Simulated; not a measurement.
**SiO: single-point calculation**

The run: single-point calculation of SiO. Method and program: NEVPT4/cc-pVDZ, RHF.

The geometry comes from this level: PBE0-D4/def2-TZVP.

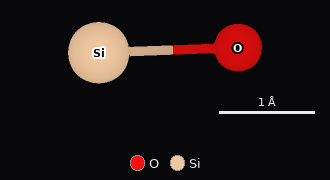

*The structure (ball-and-stick view, seen at a tilt).*

### Results in brief

- outcome: converged
- total energy: −364.075732 hartree
- SCF energy: −363.789918 hartree
- correlation energy: −0.285814 hartree
- basis functions: 32
- SCF solution under orbital rotations: stable
- hardware: 1 thread of Arm Neoverse V1, 24 GiB of memory available, shared host
- wall time: 0.86 s
- peak memory: 0.084 GiB

### Input file
```yaml
basis:
  gaussian:
    orbitals: cc-pVDZ
crystal:
  periodic: [false, false, false]
  atoms:
    - {symbol: O, position_ang: [-0.640700, 0.231500, -0.324000]}
    - {symbol: Si, position_ang: [0.640700, -0.231500, 0.324000]}
correlation:
  method: fic_nevpt4_sd
  active_space: {window: {electrons: 2, orbitals: 2}}
```

Command:
```bash
dft run in.yaml --threads 1 --pin off --max-ram 2610MiB --events-out events.jsonl --progress --plain --runs-dir runs
```

### Output
```
Functional definition: HF
  name "HF"
  exchange = exact_x
  correlation = 0
314 factors; integrals over basis functions are off by at most 4.4e-4 eV
mean field evaluation 1: about -9894.6197 eV, gradient 4.6e1 eV
mean field evaluation 2: about -9894.6242 eV, gradient 4.6e1 eV
mean field evaluation 4: about -9899.2033 eV, gradient 2.1e0 eV
mean field evaluation 8: about -9899.2280 eV, gradient 7.5e-2 eV
mean field -9899.22797448 eV, -363.7899181243 hartree, gradient 2.4e-6 eV, S^2 0.000000; 0 other end points of the search recorded, 0 dependent functions left out
reference -9899.22797448 eV, -363.7899181243 hartree; 11, 11 occupied and 21, 21 virtual orbitals, 314 factors
state -9899.86854847 eV, -363.8134587844 hartree
state -9899.86854847 eV, -363.8134587844 hartree; corrected -9907.00536313 eV, -364.0757318857 hartree
state -9899.62117344 eV, -363.8043679198 hartree
state -9899.62117344 eV, -363.8043679198 hartree; corrected -9906.87836747 eV, -364.0710648813 hartree
state -9899.86854847 eV, -363.8134587844 hartree; corrected -9907.00536313 eV, -364.0757318857 hartree
Total energy: -9907.00536313 eV, -364.0757318857 hartree
```
